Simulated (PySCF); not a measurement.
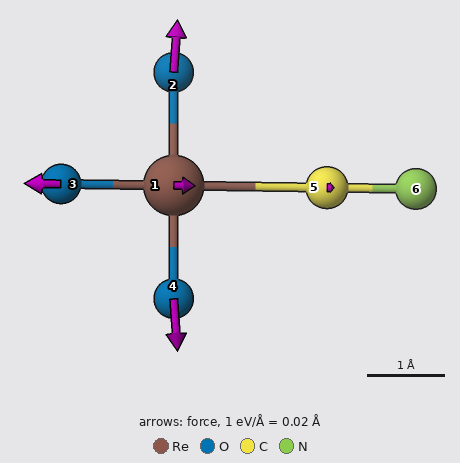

Starting geometry of ReCNO$_{3}$ with the computed forces as purple arrows. A ball-and-stick model, seen at a tilt.

All numbers below come from RKS B3LYP, Re def2-SVP with ECP60, O def2-SVP, C def2-SVP, N def2-SVP; non-relativistic Hamiltonian with scalar-relativistic core potentials; density fitting in PySCF.

Input file:
```
mol = gto.M(atom='''
Re     0.00000     0.17276     0.00000
O      1.48000     0.17276     0.00000
O      0.00000     1.65276     0.00000
O     -1.48000     0.17276    -0.00000
C      0.00000    -1.84124     0.00000
N      0.00000    -3.01124     0.00000''',
    basis={'Re': 'def2-SVP', 'O': 'def2-SVP', 'C': 'def2-SVP', 'N': 'def2-SVP'},
    ecp={'Re': 'def2-SVP'},
    charge=0, spin=0)
mf = dft.RKS(mol, xc='B3LYP')
mf.grids.atom_grid = (50, 194)  # f atoms: at least (60, 302), unpruned
mf = mf.density_fit()  # Re def2-universal-JKFIT, O def2-universal-JKFIT, C def2-universal-JKFIT, N def2-universal-JKFIT
mf.conv_tol = 1e-08; mf.max_cycle = 55
mf.kernel(dm0)
# quasi-Newton relaxation in Cartesian coordinates to a largest gradient under 0.00045 Eh/bohr, steps kept in the point group
```

Run as
```bash
OMP_NUM_THREADS=2 python run.py
```

Q: What follows when this structure is relaxed?

A: It isn't relaxed: the largest force vector, on O atoms, is 35.18 eV/Å. The final displacements follow the starting forces only in part (cosine between the two patterns 0.38). O3 moves most after the best rigid fit: 0.56 Å. By element the largest moves are O 0.56 Å, Re 0.34 Å, C 0.08 Å, N 0.07 Å. Among the contacts that change: Re1–C5 2.014 → 2.429 Å, Re1–O2 1.480 → 1.742 Å, Re1–O3 1.480 → 1.698 Å, C5–N6 1.170 → 1.166 Å. Among the angles between lasting bonds that change: O2–Re1–O4 180.0° → 132.0°, O2–Re1–O3 90.0° → 114.0°, O2–Re1–C5 90.0° → 66.0°. The energy falls by 11.890 eV in 12 geometry steps. The largest force component goes from 35 to 0.0024 eV/Å. Cost: 37 s on 2 threads of Intel(R) Xeon(R) 6975P-C (Granite Rapids), on a shared host, peak memory 0.73 GiB.
